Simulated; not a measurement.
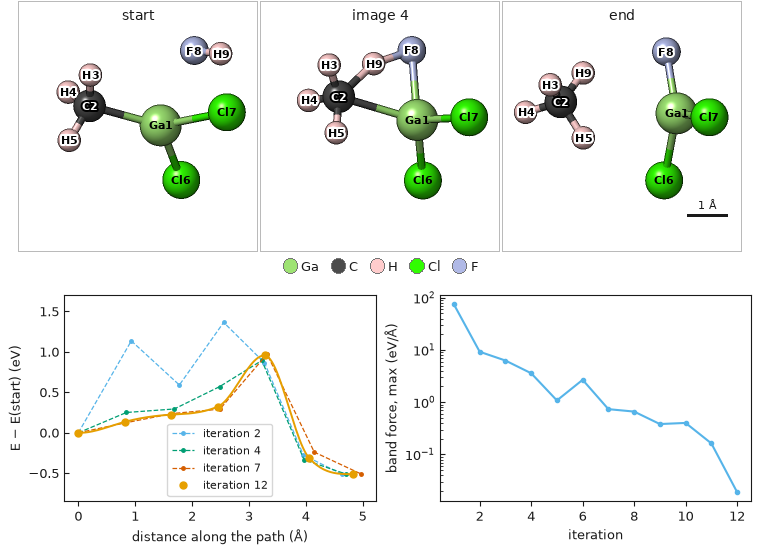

NEB run on CH$_{4}$Cl$_{2}$FGa. Images are numbered from 0 (start) to 6 (end). The plot follows the band through its iterations. Style: ball-and-stick. Shown at a tilt.

The calculation used RKS B3LYP/def2-SVP. Run with 5 movable images; climbing image; force threshold 0.03 eV/Å; iteration limit 60; starting path through a guess of the saddle point.

### How did the profile develop, and is the result final?

The run is converged, with reservations. The band converged in 12 iterations. The largest component of the band force went from 74 to 0.019 eV/Å. The climbing image converged on the top of the path. Its vibrational analysis gives 2 imaginary modes over 30i cm⁻¹, so it isn't confirmed as a transition state. The first iteration put the highest image at 10.01 eV. The energy climbs by 0.96 eV to image 4 and then falls by 1.47 eV, so the end point sits at −0.51 eV.

Cost: 96 s on 4 threads of Intel(R) Xeon(R) Platinum 8488C (Sapphire Rapids), on a shared host, peak memory 0.33 GiB.
